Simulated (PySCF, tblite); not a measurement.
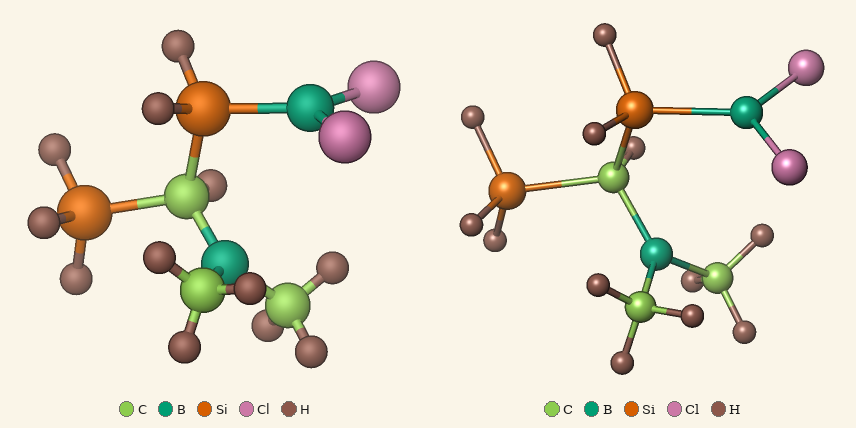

Both panels show the same species.

The computed structure is the end point of a GFN2-xTB optimisation. A GFN2-xTB frequency run at this geometry shows a minimum.

Question: What is the molecular formula?

Answer: C3H12B2Cl2Si2, 21 atoms: 3 carbon, 12 hydrogen, 2 boron, 2 chlorine and 2 silicon.

Question: Describe its rings.

Answer: It has no ring.

Question: Give a SMILES string for it.

Answer: CB(C)[C@@H]([SiH3])[SiH2]B(Cl)Cl

Question: How many bonds of each kind are drawn?

Answer: 7 C–H, 5 Si–H, 3 C–B, 2 C–Si, 2 B–Cl, 1 B–Si.

More results for the same structure follow; atom numbers are the same in all pictures, views and colours differ.

**Geometry**

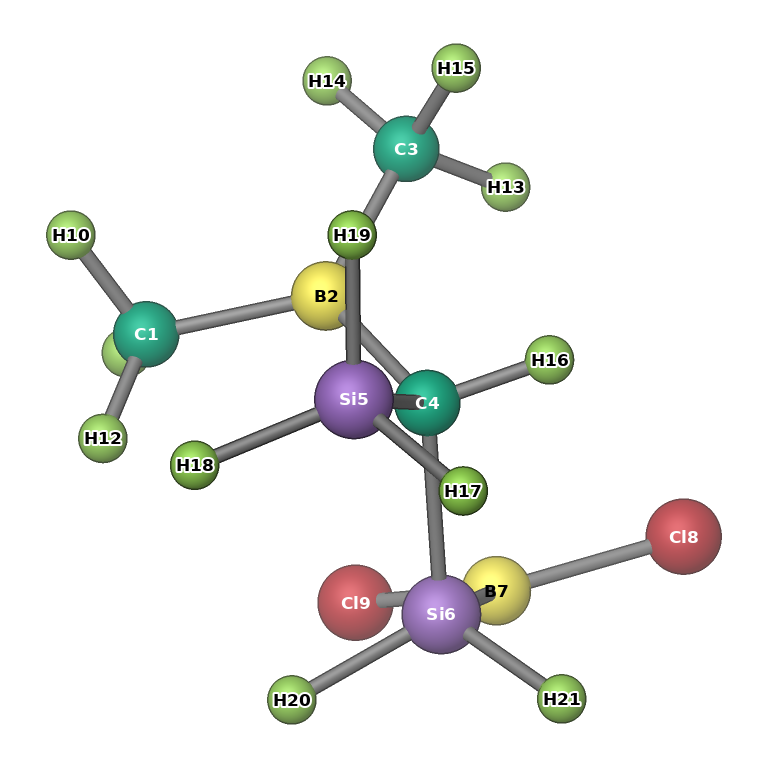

B7 lies behind Si6. The molecule seen a little off the Si6–B7 bond, Si6 in front. Depth is shown by fading: the farther an atom, the more it takes the colour of the background. A GFN2-xTB frequency run at this geometry shows a minimum.

Question: What is the torsion angle C4–Si6–B7–Cl8? The sign is positive where the front bond must turn clockwise to cover the back bond.

Answer: 74°, synclinal (gauche).

**Electronic properties**

A GFN2-xTB frequency run at this geometry shows a minimum. Method: PBE0/pcSseg-1, gas phase (PySCF 2.14.0).

Question: Estimate the LUMO energy (Kohn–Sham orbital).

Answer: −2.24 eV.

Question: Give the HOMO energy (Kohn–Sham orbital) at this level.

Answer: −8.16 eV.

Question: What is the dipole moment?

Answer: 0.44 D.

**Charges**

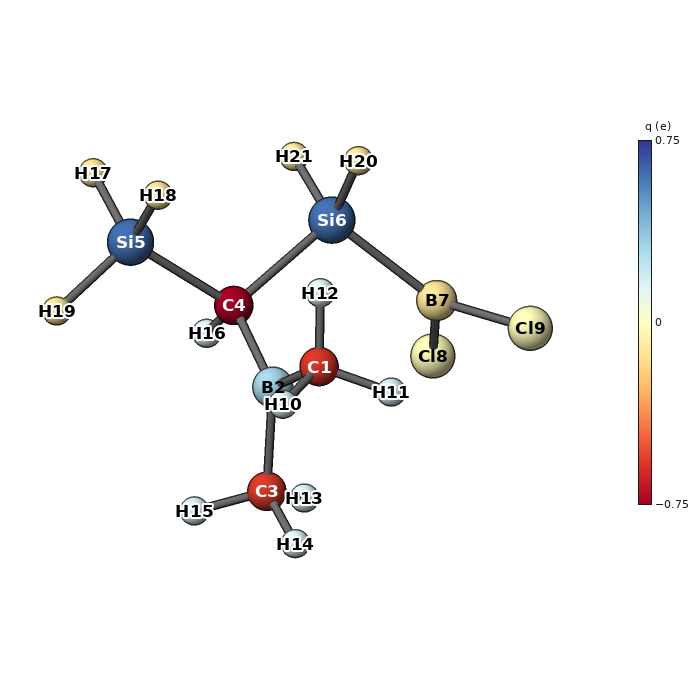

Atoms are coloured by their IAO charges. A GFN2-xTB frequency run at this geometry shows a minimum. Properties computed with PBE0/pcSseg-1, gas phase (PySCF 2.14.0).

List the IAO charges.

```
atom  value (e)
  C1      −0.58
  B2       0.31
  C3      −0.57
  C4      −0.74
 Si5       0.61
 Si6       0.61
  B7      −0.13
 Cl8      −0.02
 Cl9      −0.01
 H10       0.16
 H11       0.16
 H12       0.14
 H13       0.16
 H14       0.14
 H15       0.16
 H16       0.16
 H17      −0.11
 H18      −0.12
 H19      −0.12
 H20      −0.11
 H21      −0.10
```

**NMR shielding**

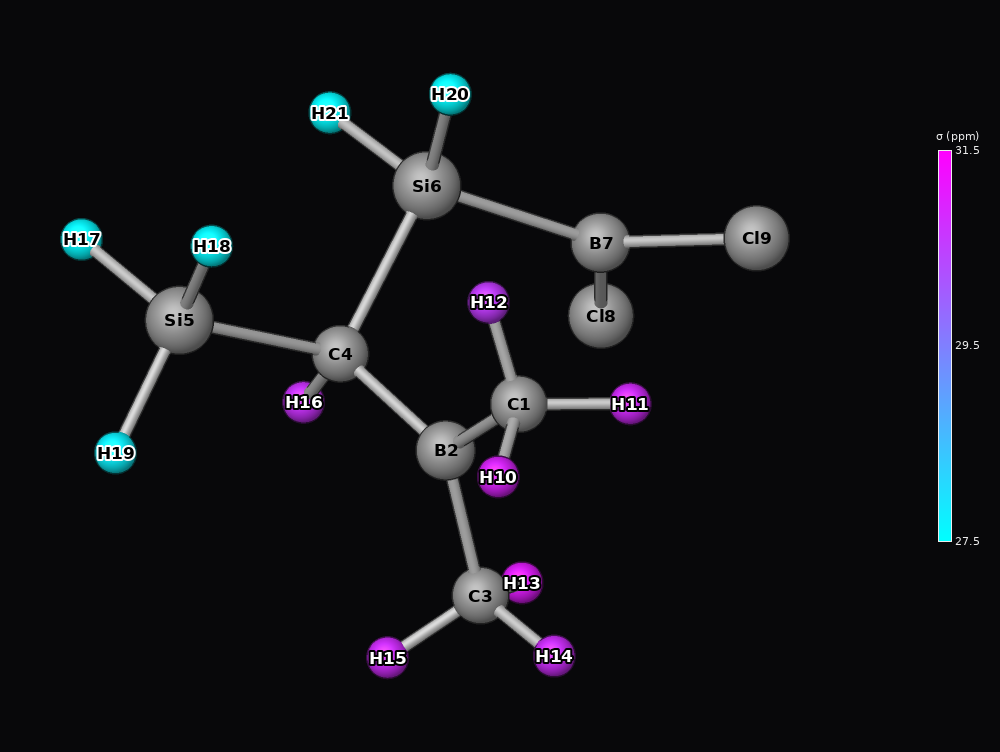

Atoms are coloured by their isotropic NMR shieldings (H only, the others grey). A GFN2-xTB frequency run at this geometry shows a minimum. Properties computed with GIAO PBE0/pcSseg-1 NMR shielding, non-relativistic, gas phase (PySCF 2.14.0).

List the isotropic NMR shieldings of the H atoms.

| atom | σ (ppm) |
| --- | --- |
| H10 | 30.95 |
| H11 | 30.83 |
| H12 | 30.56 |
| H13 | 31.06 |
| H14 | 30.76 |
| H15 | 30.80 |
| H16 | 30.70 |
| H17 | 27.60 |
| H18 | 27.61 |
| H19 | 27.70 |
| H20 | 27.59 |
| H21 | 27.59 |

**Quadrupole coupling**

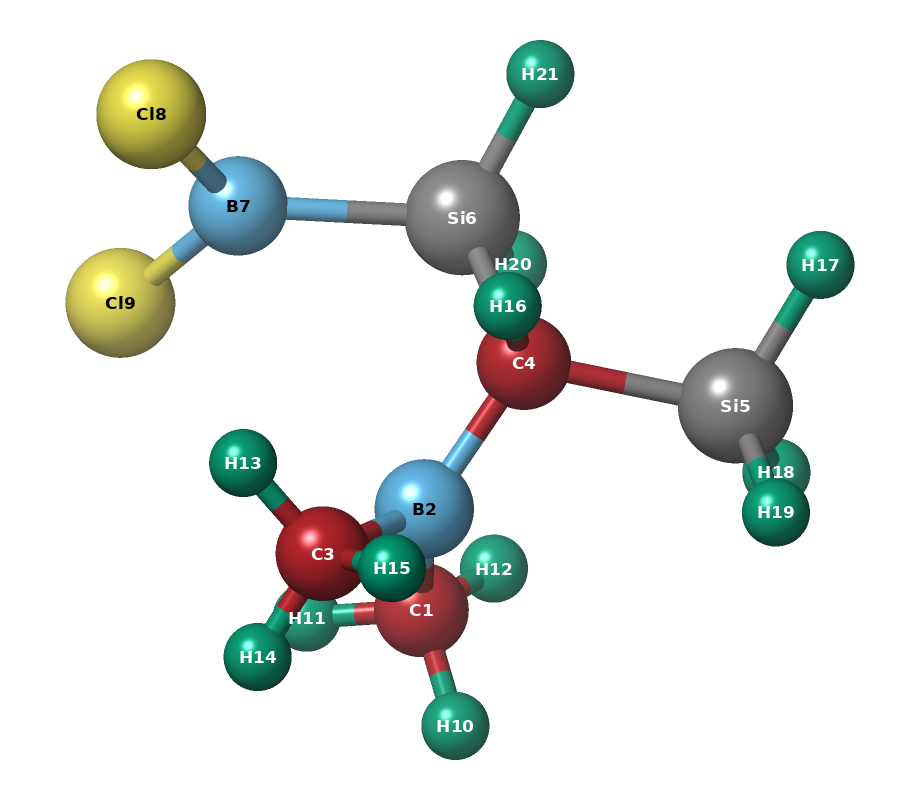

A GFN2-xTB frequency run at this geometry shows a minimum. Electric field gradients from the ground-state density, PBE0/pcSseg-1 (PySCF 2.14.0), non-relativistic apart from any core potentials.

Give the largest field-gradient component, the quadrupole coupling constant and the asymmetry for 11B at B2 (Q = 40.59 mb), 11B at B7 (Q = 40.59 mb), 35Cl at Cl8 (Q = −81.7 mb), 35Cl at Cl9 (Q = −81.7 mb).

```csv
atom,V_zz (a.u.),e²qQ/h (MHz),η
B2,0.561,5.35,0.07
B7,0.369,3.52,0.65
Cl8,1.965,−37.7,0.81
Cl9,1.953,−37.5,0.87
```

The geometry is semi-empirical. Around B, Si such bond lengths and angles can be off by a tenth of an ångström or more and by several degrees, and values that hang on the shape move with them.

Wall times with 21 atoms in the input: PBE0/pcSseg-1 NMR shielding in PySCF, 1.9 min, on one thread of Arm Neoverse N1. The times give a sense of scale. The hosts were shared, so the times are rough.
